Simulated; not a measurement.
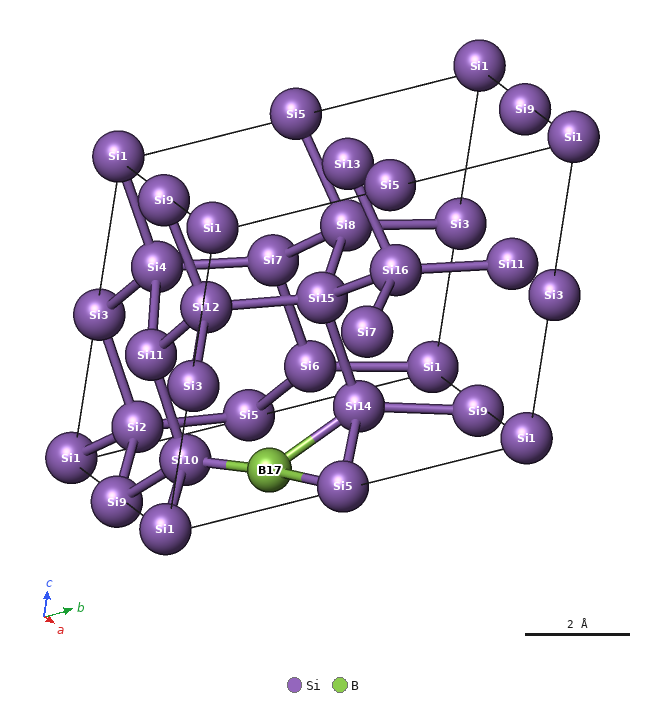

*The structure as given in the input (ball-and-stick view of the cell of the calculation, seen slightly off an axis; atoms are numbered from 1 in the order of the input).*

## Molecular dynamics of Si₁₆B (part 1 of 4)

System: Si₁₆B (defect cell, 17 atoms in the cell).
Method: DFT PBE-D3(BJ), scalar-relativistic, plane waves, PAW, PAW set soft_1, spin-polarised.

It belongs to a series of runs on one base structure; here: dynamics from the last frame of the run before. Figures and captions count atoms from 1; the log counts them from 0 in places.

## The input
```yaml
accuracy: low
crystal:
  lattice:
    - [0.0, 5.43, 5.43]
    - [5.43, 0.0, 5.43]
    - [5.43, 5.43, 0.0]
  atoms:
    - { symbol: Si, position: [0.00701305, -0.00946349, 0.01982724] }
    - { symbol: Si, position: [0.13124291, 0.12936791, 0.11081159] }
    - { symbol: Si, position: [-0.0030549, 0.00957483, 0.48693607] }
    - { symbol: Si, position: [0.12100036, 0.11694888, 0.64271037] }
    - { symbol: Si, position: [-0.03350271, 0.49531744, -0.00043678] }
    - { symbol: Si, position: [0.10384773, 0.60836448, 0.15999043] }
    - { symbol: Si, position: [0.02388027, 0.47771284, 0.53206223] }
    - { symbol: Si, position: [0.13355664, 0.63965526, 0.62547373] }
    - { symbol: Si, position: [0.51456774, -0.0125835, -0.00444262] }
    - { symbol: Si, position: [0.62860839, 0.13143756, 0.11787446] }
    - { symbol: Si, position: [0.52998612, 0.0151032, 0.47820803] }
    - { symbol: Si, position: [0.63021203, 0.12274835, 0.62746711] }
    - { symbol: Si, position: [0.4999832, 0.50589905, -0.04345061] }
    - { symbol: Si, position: [0.58353966, 0.62159641, 0.13694602] }
    - { symbol: Si, position: [0.5056557, 0.48955165, 0.51860532] }
    - { symbol: Si, position: [0.64466607, 0.64805175, 0.59529139] }
    - { symbol: B, position: [0.76113659, 0.3385077, 0.05276815], spin: 1.0 }
magnetization:
  spin_polarized: true
basis:
  ecutwfc: 420.0
kpoints:
  mp_grid: { grid: [2, 2, 2] }
hamiltonian:
  xc: pbe
  dispersion: d3bj
  pseudopotentials: { kind: paw, paw: { folder: soft_1 } }
scf:
  occupations: { method: fermi_dirac, width: 0.02 }
  lower_state_search: "off"
md:
  timestep: 1
  n_steps: 40
  ensemble: nvt_langevin
  temperature: 1680.0
  initial_velocities: maxwell_boltzmann
  seed: 336322
  friction: 0.005
```

Run as:
```bash
dft run input.yaml --threads 1 --pin off --max-ram 3072MiB --backend cpu --events-out ev --progress --plain --runs-dir out
```

## Output
```
Warning: md: disabling space-group detection — thermal motion breaks the input geometry's symmetry, so no spatial operation reduces the k-mesh or symmetrises the density; time reversal is kept, so that k and −k are solved as one point where they differ and the mesh holds both, and exact exchange and, on two spinor components, a DFT+U term hold to it where the run has them: on two components no moment then forms, and a state that bears one, which a typed moment (crystal.atoms[].spin; refused beside efield: under a hybrid functional) reaches, can lie lower, under hf by electronvolts; crystal.symmetry.detect: false (a key that needs symmetry detection or time reversal refuses this as the deck is read) with time_reversal: false beside it drops time reversal too
Engine: dft, aarch64-unknown-linux-gnu
Pseudopotentials: kind: paw
Pseudopotential: Si, paw, valence charge 4, recommended cutoff 420 eV (normal), [file]
Pseudopotential: B, paw, valence charge 3, recommended cutoff 420 eV (normal), [file]
Functional definition: PBE
  parameter kappa = 0.804
  parameter beta = 0.06672455060314922
  exchange = pbe_x(kappa = kappa, mu = beta*pi^2/3)
  correlation = pbe_c(beta = beta)
Crystal: 17 atoms, lattice volume = 320.206 Å³
Basis set: ecut = 420 eV, 6231 PW (Γ), exchange–correlation on 108×108×108 points (8 copies of the dense FFT grid, shifted against one another)
Bands: 51, of which v1, the nominal top of the filled ones, is band 34 counted from 1 (33 counted from 0)
Symmetry: 1 space group operations
k-points: 8
Non-local potential: Si, projectors of the file, l = 0: 2, l = 1: 2, l = 2: 1
Non-local potential: B, projectors of the file, l = 0: 2, l = 1: 2, l = 2: 1
PAW form: soft (Blöchl's): semilocal exchange-correlation on the pseudo side does not see the compensation charge
PAW one-centre angular grid: Si, 110 points (default); XC on 64 Gauss nodes
PAW one-centre angular grid: B, 110 points (default); XC on 64 Gauss nodes
Initial density: superposition of atomic densities (chi_scale 0.1, normalization cell)
Starting moments: Σ|m| = 1 μB on 1 of 17 sites
Initial wavefunctions: pseudopotential atomic-orbital guess
Functional: x = pbe(κ = 0.804, μ = 0.2195149727645171), c = pbe(β = 0.06672455060314922)
SCF iter   1: F=—  HF=-10330.631280 eV  |F-HF|=—  |Δ(HF+E_count)|=         —  Δρ=2.66e-2 (↑2.32e-2 ↓2.66e-2)  dr2=1.10e1  dr2_m=6.45e-2  M=0.362 μB ∫|m|=0.485 μB  β_m=0.30  ethr=3.10e-3  ⟨swp⟩=8.2  Hψ=4508  notcnv=0  defer=74
preconditioner: auto → Resta (q_TF=auto, 2.102 Å⁻¹)  ε∞=5.4  [insulator: Δε(μ)=0.056 eV  Ē_g=8.094 eV  σ=0.020 eV  W_gap=0.50  n_scr=58 (ndim 8)  ℏωp=17.0 eV  f_vac=0.000  D(μ)=5.83/eV (n_scr^D=26)  ε∞_Penn≈5.4]
spin=Collinear: Resta preconditioning applied to the charge; magnetization (m = ρ↑ − ρ↓) channel mixes plain (no charge-response kernel on spin).
SCF iter   2: F=—  HF=-10329.260464 eV  |F-HF|=—  |Δ(HF+E_count)|=    1.37e0  Δρ=1.85e-2 (↑1.69e-2 ↓1.85e-2)  dr2=4.20e0  dr2_m=4.70e-2  M=0.254 μB ∫|m|=0.375 μB  β_m=0.30  ethr=3.10e-3  ⟨swp⟩=3.1  Hψ=1288  notcnv=0  defer=143
SCF iter   3: F=—  HF=-10328.450880 eV  |F-HF|=—  |Δ(HF+E_count)|=   8.10e-1  Δρ=8.25e-3 (↑8.25e-3 ↓7.36e-3)  dr2=7.10e-1  dr2_m=3.14e-2  M=0.228 μB ∫|m|=0.317 μB  β_m=0.30  ethr=3.10e-3  ⟨swp⟩=3.1  Hψ=1241  notcnv=0  defer=143
SCF iter   4: F=—  HF=-10328.346753 eV  |F-HF|=—  |Δ(HF+E_count)|=   1.04e-1  Δρ=3.23e-3 (↑3.23e-3 ↓2.52e-3)  dr2=3.98e-2  dr2_m=1.88e-2  M=0.218 μB ∫|m|=0.295 μB  β_m=0.30  ethr=1.06e-3  ⟨swp⟩=3.0  Hψ=1338  notcnv=0  defer=145
SCF iter   5: F=—  HF=-10328.366606 eV  |F-HF|=—  |Δ(HF+E_count)|=   1.99e-2  Δρ=2.33e-3 (↑2.11e-3 ↓2.33e-3)  dr2=1.21e-2  dr2_m=1.17e-2  M=0.202 μB ∫|m|=0.269 μB  β_m=0.30  ethr=5.94e-5  ⟨swp⟩=3.0  Hψ=1176  notcnv=0  defer=148
SCF iter   6: F=—  HF=-10328.384436 eV  |F-HF|=—  |Δ(HF+E_count)|=   1.78e-2  Δρ=1.65e-3 (↑1.63e-3 ↓1.65e-3)  dr2=1.34e-3  dr2_m=7.68e-3  M=0.179 μB ∫|m|=0.239 μB  β_m=0.30  ethr=1.81e-5  ⟨swp⟩=2.6  Hψ=1360  notcnv=0  defer=148
SCF iter   7: F=—  HF=-10328.390674 eV  |F-HF|=—  |Δ(HF+E_count)|=   6.24e-3  Δρ=1.33e-3 (↑1.33e-3 ↓1.28e-3)  dr2=2.77e-4  dr2_m=4.95e-3  M=0.166 μB ∫|m|=0.219 μB  β_m=0.30  ethr=1.99e-6  ⟨swp⟩=2.0  Hψ=1209  notcnv=0  defer=148
SCF iter   8: F=—  HF=-10328.394415 eV  |F-HF|=—  |Δ(HF+E_count)|=   3.74e-3  Δρ=1.05e-3 (↑1.05e-3 ↓1.04e-3)  dr2=3.73e-5  dr2_m=3.20e-3  M=0.155 μB ∫|m|=0.201 μB  β_m=0.30  ethr=4.14e-7  ⟨swp⟩=2.8  Hψ=1224  notcnv=0  defer=148
Mixer restart at iter 8: flushing history
spin-set hold released at iteration 8 (site moments contracting): the magnetisation degrees of freedom join the quasi-Newton model from the next iteration; the mixer history was flushed
SCF iter   9: F=—  HF=-10328.396708 eV  |F-HF|=—  |Δ(HF+E_count)|=   2.29e-3  Δρ=8.55e-4 (↑8.55e-4 ↓8.47e-4)  dr2=3.49e-5  dr2_m=2.12e-3  M=0.142 μB ∫|m|=0.183 μB  β_m=0.52  ethr=5.56e-8  ⟨swp⟩=3.1  Hψ=1620  notcnv=0  defer=148
SCF iter  10: F=—  HF=-10328.401192 eV  |F-HF|=—  |Δ(HF+E_count)|=   4.48e-3  Δρ=2.44e-4 (↑2.44e-4 ↓2.43e-4)  dr2=1.29e-5  dr2_m=1.72e-4  M=0.088 μB ∫|m|=0.111 μB  β_m=0.76  ethr=5.20e-8  ⟨swp⟩=4.0  Hψ=1960  notcnv=0  defer=148
SCF iter  11: F=—  HF=-10328.401738 eV  |F-HF|=—  |Δ(HF+E_count)|=   5.46e-4  Δρ=9.05e-5 (↑9.05e-5 ↓8.68e-5)  dr2=4.89e-6  dr2_m=2.26e-5  M=0.053 μB ∫|m|=0.067 μB  β_m=0.88  ethr=1.93e-8  ⟨swp⟩=3.9  Hψ=1827  notcnv=0  defer=148
SCF iter  12: F=—  HF=-10328.401872 eV  |F-HF|=—  |Δ(HF+E_count)|=   1.34e-4  Δρ=3.72e-5 (↑3.72e-5 ↓3.66e-5)  dr2=1.28e-6  dr2_m=3.91e-6  M=0.024 μB ∫|m|=0.030 μB  β_m=0.94  ethr=7.29e-9  ⟨swp⟩=3.7  Hψ=1769  notcnv=0  defer=148
SCF iter  13: F=—  HF=-10328.401901 eV  |F-HF|=—  |Δ(HF+E_count)|=   2.91e-5  Δρ=1.73e-5 (↑1.63e-5 ↓1.73e-5)  dr2=2.03e-6  dr2_m=7.02e-7  M=0.009 μB ∫|m|=0.012 μB  β_m=0.97  ethr=1.91e-9  ⟨swp⟩=3.4  Hψ=1770  notcnv=0  defer=148
SCF iter  14: F=—  HF=-10328.401905 eV  |F-HF|=—  |Δ(HF+E_count)|=   4.08e-6  Δρ=8.73e-6 (↑8.73e-6 ↓7.90e-6)  dr2=4.27e-7  dr2_m=1.73e-7  M=0.004 μB ∫|m|=0.006 μB  β_m=0.99  ethr=1.91e-9  ⟨swp⟩=3.5  Hψ=1553  notcnv=0  defer=148
iter 15 did not close the SCF: its close was put off for a magnetic moment that had not settled (scf_convergence_deferred on its scf_iter line)
SCF iter  15: F=-10328.401906 eV  HF=-10328.401906 eV  |F-HF|=8.76e-8  |Δ(HF+E_count)|=   1.12e-6  Δρ=3.64e-6 (↑3.64e-6 ↓3.62e-6)  dr2=2.00e-8  dr2_m=3.72e-8  M=0.002 μB ∫|m|=0.003 μB  β_m=0.99  ethr=1.49e-10  ⟨swp⟩=2.9  Hψ=3035  notcnv=0
iter 16 did not close the SCF: its close was put off for a magnetic moment that had not settled (scf_convergence_deferred on its scf_iter line)
SCF iter  16: F=-10328.401906 eV  HF=-10328.401906 eV  |F-HF|=2.64e-8  |Δ(HF+E_count)|=   2.55e-7  Δρ=2.23e-6 (↑2.23e-6 ↓1.86e-6)  dr2=6.87e-9  dr2_m=1.20e-8  M=0.001 μB ∫|m|=0.001 μB  β_m=1.00  ethr=2.98e-11  ⟨swp⟩=2.0  Hψ=2935  notcnv=0
iter 17 did not close the SCF: its close was put off for a magnetic moment that had not settled (scf_convergence_deferred on its scf_iter line)
SCF iter  17: F=-10328.401906 eV  HF=-10328.401906 eV  |F-HF|=4.25e-9  |Δ(HF+E_count)|=   9.28e-8  Δρ=9.59e-7 (↑8.16e-7 ↓9.59e-7)  dr2=1.71e-9  dr2_m=2.23e-9  M=0.000 μB ∫|m|=0.001 μB  β_m=1.00  ethr=1.03e-11  ⟨swp⟩=1.4  Hψ=2638  notcnv=0
iter 18 did not close the SCF: its close was put off for a magnetic moment that had not settled (scf_convergence_deferred on its scf_iter line)
SCF iter  18: F=-10328.401906 eV  HF=-10328.401906 eV  |F-HF|=2.22e-10  |Δ(HF+E_count)|=   1.63e-8  Δρ=2.89e-7 (↑2.24e-7 ↓2.89e-7)  dr2=3.79e-10  dr2_m=1.70e-10  M=0.000 μB ∫|m|=0.000 μB  β_m=1.00  ethr=2.55e-12  ⟨swp⟩=1.0  Hψ=2633  notcnv=0
SCF iter  19: F=-10328.401906 eV  HF=-10328.401906 eV  |F-HF|=5.64e-11  |Δ(HF+E_count)|=   1.02e-9  Δρ=1.15e-7 (↑1.15e-7 ↓8.07e-8)  dr2=1.40e-10  dr2_m=1.85e-11  M=-0.000 μB ∫|m|=0.000 μB  ethr=1.00e-12  ⟨swp⟩=1.0  Hψ=2098  notcnv=0
WARN: the starting moments were not kept: the SCF closed with an absolute magnetisation of 2.9e-5 μB, where they sum to 1 μB in size (1 site). That is at most 0.1 of that sum. Measured as dr2_m measures the in/out step, that magnetisation stands 3.3e-11 eV from none, at or under the dr2_threshold of 1.0e-7 eV: it is no larger than a step whose dr2_m would equal this threshold. The system may hold no moment; this SCF shows only that its start led to no more than that. To try another start: raise the starting moments (crystal.atoms[].spin, magnetization.per_species, magnetization.initial_magnetization, or on a non-collinear deck that types none of these the spinor_matrix: blocks that start its atoms; where the total moment is fixed, keep their sum and leave initial_magnetization as it is; typed ones take the place of any that the run laid by itself, positive ones on a crystal's lanthanoids without a Hubbard term where scf.initial_density.shell_occupations: [] is typed) or, if the notice of its spin-set hold's release reads "site moments contracting" or "site moments show no strong build", lengthen the hold (scf.mixing.spin_hold: { on: { confirm: 4 } }). Each may lead to a state that holds a moment. A second SCF, from the converged charge density, with the starting moments and any scf.initial_density.shell_occupations laid on it anew, would have followed, and was not run: the deck does not ask for one (magnetization.retry_lost_moments is false, the default). To let it run, set magnetization.retry_lost_moments: true and run the deck again, where that key's refused combinations let it; where memory then withholds it, that run's warning says so.
WARN: dispersion: an atom stands within reach of a switch of its C6 between two reference coordination numbers of its element: through that C6 alone, e_disp changes by 0.025 eV or more while the distances to its neighbours run over a stretch of 0.05 Å that contains this geometry (sites counted from 0 in the run's list of atoms or, in a supercell that it derives, in that cell's: here a list of 17) — site 5 (Si): coordination number 3.666 (about 3.48 to 3.85 with every neighbour 0.05 Å farther or nearer), switch near 3.404 between the references 3.868 (weight 0.87) and 2.941 (weight 0.13), e_disp changing by some 0.03 eV. This is how the published method behaves, and the energy and the forces stay consistent. Where you compare this geometry's total energy with another's, compare their components.e_disp too, and, where the geometries are yours to choose, keep both on one side of the switch, which a site's coordination number tells: a relaxation that ends in reach of it can search the other side under relax.adjacent_minimum: search, except where no move that the cell, the constraints and the symmetry allow carries the atom there
SCF 1 converged in 19 iterations: F = -10328.401906 eV  dr2 = 1.40e-10
  greatest PAW one-centre occupation: 0.634 electrons in one spin orbital (limit 2), on the Si atom at site 5 (counted from 0), in its partial waves of l = 0
```

Time and hardware: the PBE-D3(BJ) dynamics run behind this (17 atoms in its input) took 21 min (wall time) on one thread of Arm Neoverse V1, with a peak memory of 0.63 GiB. The host was shared with other jobs. The program was a development build.
